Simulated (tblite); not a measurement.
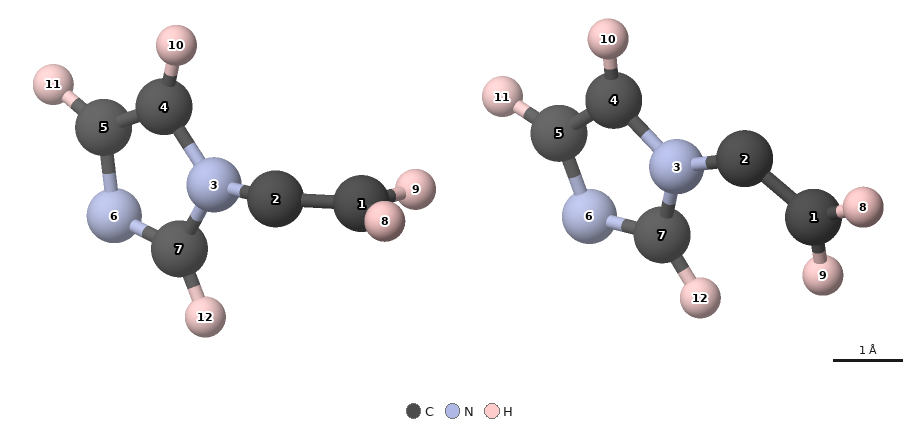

Two geometries of C5H5N2 (multiplicity 2), drawn at one scale. One is the start of a relaxation, the other its converged end. Style: ball-and-stick. Shown from a free direction.

Computed with GFN2-xTB geometry optimisation, gas phase (tblite). 

> Which geometry has the lower energy?

The left one is the relaxed one. The atom that moves furthest after the best rigid fit is H9 (1.47 Å). By element the largest moves are H 1.47 Å, C 0.61 Å, N 0.28 Å. Some distances before and after: C2–N3 1.406 → 1.327 Å, N6–C7 1.365 → 1.299 Å, N3–C7 1.339 → 1.381 Å, C1–C2 1.333 → 1.294 Å. Bond angles that change, for instance: C1–C2–N3 123.8° → 145.9°, N6–C5–H11 125.8° → 120.9°, N3–C7–H12 127.0° → 122.3°. Groups turn about C2–N3 by about 75°. Over 67 geometry steps the energy falls by 0.476 eV. Cost: 0.26 s on 1 thread of Arm Neoverse V2, on a shared host.
